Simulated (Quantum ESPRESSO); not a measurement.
# Infrared spectrum of LaBi from first principles

LaBi, cubic, space group F4̄3m (No. 216); a = 7.294 Å. The modes were computed with PBEsol in Quantum ESPRESSO (a plane-wave cutoff of 1497 eV and 6 × 6 × 6 k-points), at the computed lattice constants. Each line is drawn with a width of 4 cm⁻¹, chosen for the plot; the lines are those of transverse modes, and the longitudinal ones of polar modes lie higher.

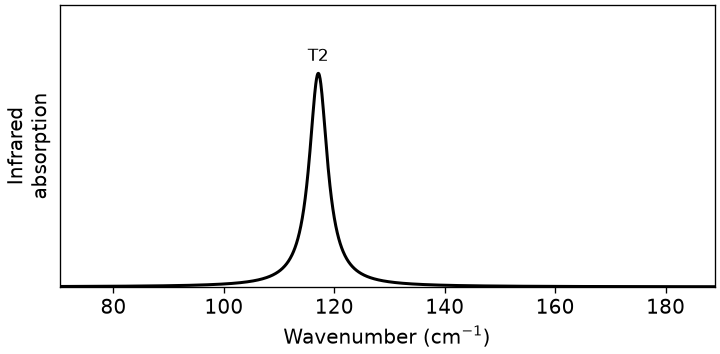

With two atoms in the primitive cell there are 3 optical modes. The two transverse ones lie at 117.1 cm⁻¹; the longitudinal one is lifted by its electric field.

The structure was drawn up for calculations; no measured crystal of this kind stands behind it.

Wall times in the study that this comes from, which may hold more runs than are used here (PBEsol, LaBi, 2 atoms, k-mesh 6×6×6, cutoff 110 Ry), on shared hosts:

| program | run | hardware | wall time |
| --- | --- | --- | --- |
| Quantum ESPRESSO's pw.x | SCF | 4 MPI ranks of Arm Neoverse V1 | 44 s |
| Quantum ESPRESSO's ph.x | phonons by linear response | 4 MPI ranks of Arm Neoverse V1 | 15 min |
| Quantum ESPRESSO's dynmat.x | zone-centre modes, IR and Raman | 1 thread of Arm Neoverse V1 | 0.47 s |

Each time is that of one step. Some steps read the files of earlier runs, which need not all be listed here.

[This study's Quantum ESPRESSO runs used version 7.5.]
